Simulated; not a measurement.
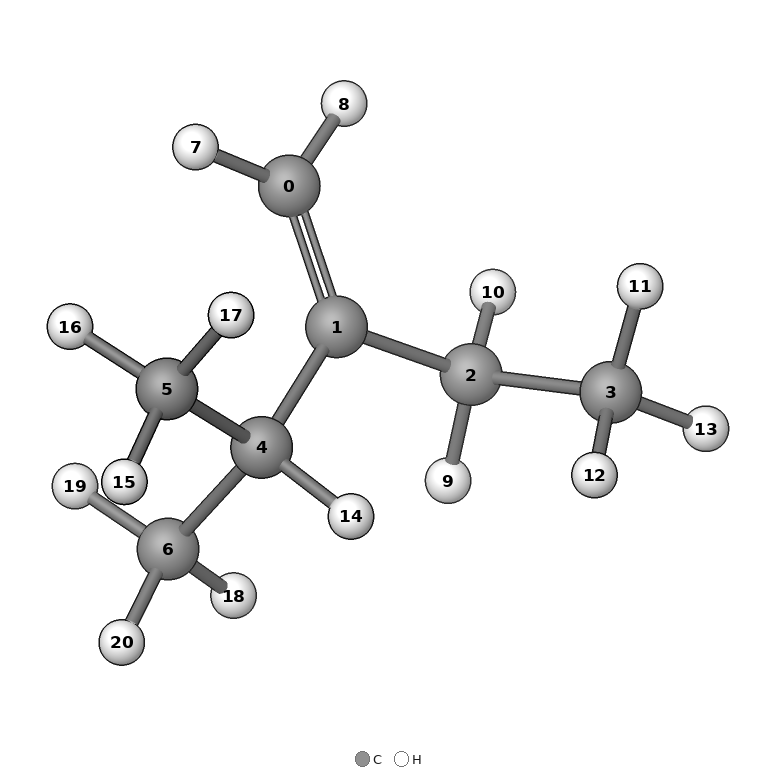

The picture shows the input geometry. Atoms are numbered from 0, in the order of the input.

Input file:

```yaml
crystal:
  periodic: [false, false, false]
  atoms:
    - {symbol: C, position_ang: [-0.731500, -1.751169, 0.271993]}
    - {symbol: C, position_ang: [-0.036623, -0.671178, -0.071821]}
    - {symbol: C, position_ang: [0.968111, -0.727811, -1.189355]}
    - {symbol: C, position_ang: [0.446930, -0.104498, -2.481263]}
    - {symbol: C, position_ang: [-0.198412, 0.668385, 0.607384]}
    - {symbol: C, position_ang: [-1.518391, 0.841747, 1.340224]}
    - {symbol: C, position_ang: [0.971863, 0.924473, 1.559120]}
    - {symbol: H, position_ang: [-1.490229, -1.733451, 1.044715]}
    - {symbol: H, position_ang: [-0.561107, -2.702707, -0.220643]}
    - {symbol: H, position_ang: [1.887519, -0.212345, -0.890205]}
    - {symbol: H, position_ang: [1.241778, -1.769711, -1.375716]}
    - {symbol: H, position_ang: [-0.440036, -0.635298, -2.834326]}
    - {symbol: H, position_ang: [0.173569, 0.944370, -2.343193]}
    - {symbol: H, position_ang: [1.204531, -0.146187, -3.267396]}
    - {symbol: H, position_ang: [-0.151489, 1.433542, -0.178671]}
    - {symbol: H, position_ang: [-1.604434, 1.858959, 1.729832]}
    - {symbol: H, position_ang: [-1.592329, 0.160929, 2.192584]}
    - {symbol: H, position_ang: [-2.369690, 0.653534, 0.682777]}
    - {symbol: H, position_ang: [1.937498, 0.835016, 1.057694]}
    - {symbol: H, position_ang: [0.953147, 0.204179, 2.381280]}
    - {symbol: H, position_ang: [0.909284, 1.929219, 1.984976]}
basis:
  gaussian: {orbitals: def2-SVP}
hamiltonian: {xc: {name: BLYP}, dispersion: d4}
md: {timestep: 0.5 fs, n_steps: 20, ensemble: nvt_langevin, temperature: 1000, initial_velocities: maxwell_boltzmann, friction: 0.01, seed: 132}
```

Command:

```sh
dft run in.yaml --threads 2 --pin off --events-out ev --progress --plain --max-ram 32768MiB --backend cpu
```

What the program printed (its end):

```
mean field -7475.53370502 eV, -274.7207965609 hartree, gradient 3.0e-5 eV, S^2 0.000000; 1 other end points of the search recorded, 0 dependent functions left out
the calculation of the forces begins
reference -7475.53406456 eV, -274.7208097735 hartree; 28, 28 occupied and 140, 140 virtual orbitals, 1918 factors
md step    20: t =    10.00 fs  T =   480.8 K  F+E_penalty+E_count = -7476.58752393 eV  E_kin = 1.305164 eV  (32 SCF iters, 3 dispersion substeps)
Total energy: -7476.58788346 eV, -274.7595369039 hartree
Atom 0 at    -0.725431    -1.852149     0.315947 Å, force     0.696954     2.195148     0.767313 eV/Å
Atom 1 at    -0.010884    -0.738945    -0.041160 Å, force    -0.327051    -2.063908    -0.352188 eV/Å
Atom 2 at     1.040835    -0.853214    -1.151523 Å, force    -2.265822     4.509831     0.103403 eV/Å
Atom 3 at     0.353439    -0.004966    -2.415620 Å, force     0.713064    -2.878617    -0.363315 eV/Å
Atom 4 at    -0.195307     0.662613     0.524937 Å, force    -1.656713    -0.226558    -0.122933 eV/Å
Atom 5 at    -1.510256     0.923177     1.310718 Å, force     0.695356    -1.512428     0.349139 eV/Å
Atom 6 at     0.955454     0.975929     1.440368 Å, force    -2.100739    -1.060304     0.291956 eV/Å
Atom 7 at    -1.311620    -1.787952     1.227015 Å, force    -0.800245    -0.129140     0.183041 eV/Å
Atom 8 at    -0.615804    -2.811410    -0.137879 Å, force     0.336088    -1.018937    -0.530174 eV/Å
Atom 9 at     1.803031    -0.114313    -0.841436 Å, force     0.599970    -0.306439    -0.049282 eV/Å
Atom 10 at     1.514723    -1.805532    -1.229048 Å, force     0.109917    -1.286503    -0.825938 eV/Å
Atom 11 at    -0.602087    -0.532653    -2.767310 Å, force     1.048327     0.400669     0.137480 eV/Å
Atom 12 at     0.061259     1.011904    -2.144865 Å, force     0.192521     0.273223     0.288359 eV/Å
Atom 13 at     1.133904     0.028920    -3.220842 Å, force    -0.604185     0.109214    -0.008457 eV/Å
Atom 14 at    -0.256056     1.290566    -0.389952 Å, force     0.472607     0.405514     0.378413 eV/Å
Atom 15 at    -1.554058     1.941394     1.726236 Å, force    -0.162373     0.295466    -0.309417 eV/Å
Atom 16 at    -1.389631     0.260529     2.208225 Å, force    -0.638634     0.158077    -0.117170 eV/Å
Atom 17 at    -2.405086     0.609938     0.735585 Å, force    -0.067166     0.265974     0.186979 eV/Å
Atom 18 at     1.779071     0.938676     0.864866 Å, force     4.000717    -0.725578    -2.033765 eV/Å
Atom 19 at     0.991568     0.266900     2.266568 Å, force     0.124279    -0.069257     0.546211 eV/Å
Atom 20 at     0.948256     1.980344     1.688597 Å, force    -0.366870     2.664553     1.480346 eV/Å
Dipole moment:     0.126728     0.122680    -0.037700 e Å
```

The calculation finished and met its thresholds.

Timing: the run behind this (21 atoms in its input) took 72 s on 2 threads of AMD EPYC 7R13. The host was shared, so the time is rough. The program was a development build.
